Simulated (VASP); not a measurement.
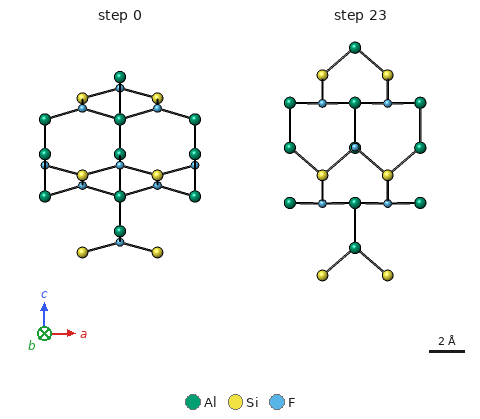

The structure of a crystal of Al₂SiF₂ (a generated structure, set up in P-4m2) before (left) and after (right) a relaxation, at one scale.

A ball-and-stick model of the atoms within 5.8 Å of the atom that moves most (axes of the cell of the calculation), seen along the b axis.

The run lets cell and atoms move.

The calculation used Kohn-Sham DFT of a periodic cell, PBE, VASP PAW PBE potentials, recommended (VASP 6.6.1).

Input
```
SYSTEM = Al2SiF2
PREC = Normal
ENCUT = 520
EDIFF = 1E-4
ISMEAR = 0
SIGMA = 0.15
LREAL = .FALSE.
LASPH = .TRUE.
NELM = 60
ALGO = Fast
ISIF = 3
LWAVE = .FALSE.
LCHARG = .FALSE.
GGA = PE
IBRION = 2
NSW = 24
EDIFFG = -0.08
```

Launched with:
```bash
cat potpaw_PBE.64/Al/POTCAR potpaw_PBE.64/Si/POTCAR potpaw_PBE.64/F/POTCAR > POTCAR
mpirun -np 1 vasp_std > vasp.out
```

Q: Summarise the run.

A: The relaxation stopped without meeting its thresholds, so the last structure isn't shown to be converged. The energy falls by 692 meV per atom in 23 geometry steps. Largest force component: 7.1 eV/Å at the start, 0.54 eV/Å at the end. Pressure: 16.47 GPa at the start and 0.09 GPa at the end. The largest moves relative to the cell, 0.87 Å, are those of F atoms. Al and Si stay in place. Cell: a = b 4.338 → 3.771 Å (−13.1 %), c 4.459 → 5.790 Å (+29.9 %). Volume −1.9 %. Some distances before and after: Al–Al 2.448 → 3.188 Å, Al–Al 2.011 → 2.602 Å, Al–F 2.261 → 1.886 Å, F–Si 2.247 → 2.492 Å. Bonds break: Al–Al (2.45 → 3.19 Å). The space group stays P-4m2 (No. 115).

The PBE cell relaxation behind this (5 atoms in its input) lasted 44 s of wall time on one MPI rank of AMD EPYC 9R14 (Zen 4). The host was shared with other jobs.
